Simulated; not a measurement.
**CH6AsGeN (SMILES C=[N][GeH2][AsH2]): density, localisation and related maps**

```yaml
atoms:
  - { symbol: C, position_ang: [-1.2059, 1.0881, 0.7594] }
  - { symbol: N, position_ang: [-1.3028, 0.2533, -0.2099] }
  - { symbol: Ge, position_ang: [-0.1301, -1.1731, -0.3723] }
  - { symbol: As, position_ang: [2.1030, -0.3514, -0.6802] }
  - { symbol: H, position_ang: [-0.4345, 0.9818, 1.5164] }
  - { symbol: H, position_ang: [-1.9051, 1.9137, 0.8291] }
  - { symbol: H, position_ang: [-0.1918, -2.0432, 0.9089] }
  - { symbol: H, position_ang: [-0.5321, -2.0300, -1.5997] }
  - { symbol: H, position_ang: [1.6189, 0.7402, -1.6897] }
  - { symbol: H, position_ang: [1.9804, 0.6206, 0.5381] }
```

These are results of SCF PBE0, Gaussian basis, not measurements.

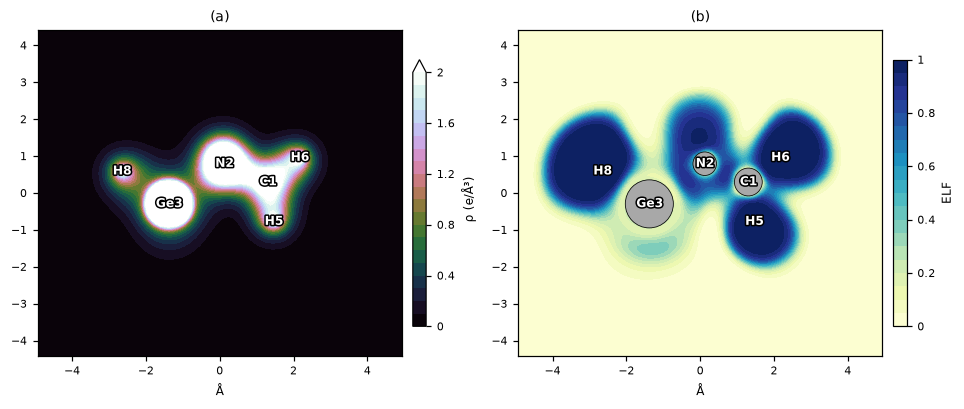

Figure 1. (a) total electron density; (b) ELF on the plane of atoms N2, Ge3 and H8. Grey discs cover the atomic cores in the ELF map.

What do the fields say about this system?

Answer.
- Atoms in the plane: C, N, Ge and H.
- C–N (1.28 Å): ρ is about 2.7 e/Å³ halfway; the ELF peaks at about 0.90 between the atoms (a covalent bond).
- Ge–N (1.85 Å): the density is about 0.93 e/Å³ at the midpoint; the ELF peaks at about 0.90 in the valence shell of N, 0.7 Å from its nucleus, and is about 0.50 at the midpoint.
- C–H (1.08 Å): the density is about 2 e/Å³ at the midpoint; the ELF climbs to about 1 towards the hydrogen, as it does in any bond to H (a covalent bond by its length).
- Ge–H (1.55 Å): ρ at the midpoint is about 1 e/Å³; the ELF climbs to about 1 towards the hydrogen.
- The ELF also peaks beside N2, away from the bonds: lone-pair regions.

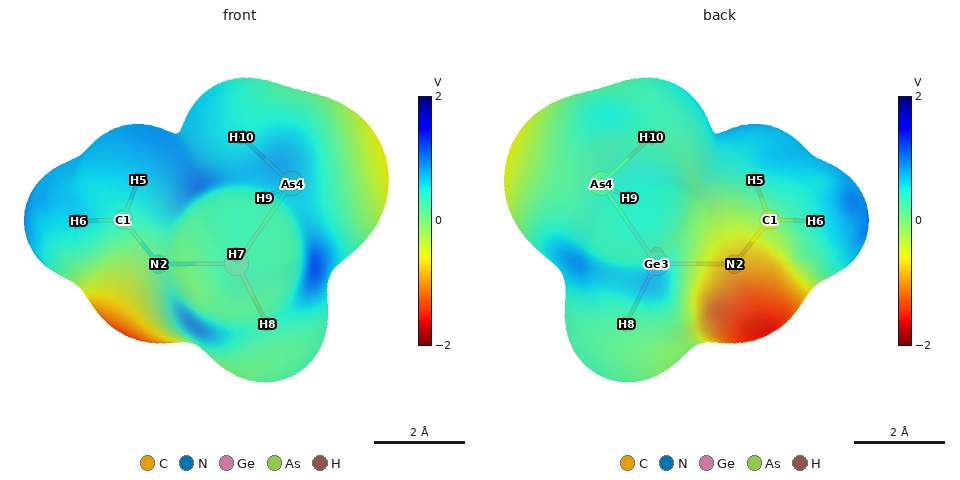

Figure 2. The electrostatic potential painted on the density surface at 0.002 e/bohr³, seen from the front and from behind; the colour scale runs from red (negative) to blue (positive).

Describe the electrostatic potential map.

Answer. The most negative region (about −1.6 V, or −37 kcal/mol for a unit charge) lies over N2, the most positive (about +1.1 V, or +25 kcal/mol for a unit charge) over Ge3. N2 is a likely acceptor of a hydrogen bond.

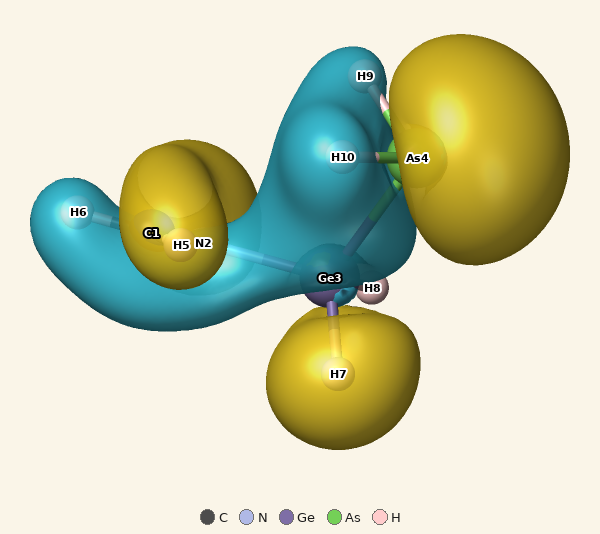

Figure 3. The HOMO−1 at ±0.06 Å⁻³ᐟ² (yellow and cyan are the two phases), seen at an oblique angle.

What is the character of this orbital?

Answer. Its weight (Hirshfeld) is mainly on As4 (about 40 %), N2 (about 20 %), Ge3 (about 15 %), C1 (about 10 %) and H7 (about 5 %). Its energy is −7.67 eV.

A run of the calculation behind this (10 atoms in its input) took 5.6 s on one thread of Arm Neoverse V2. The host was shared, and the program was a development build.
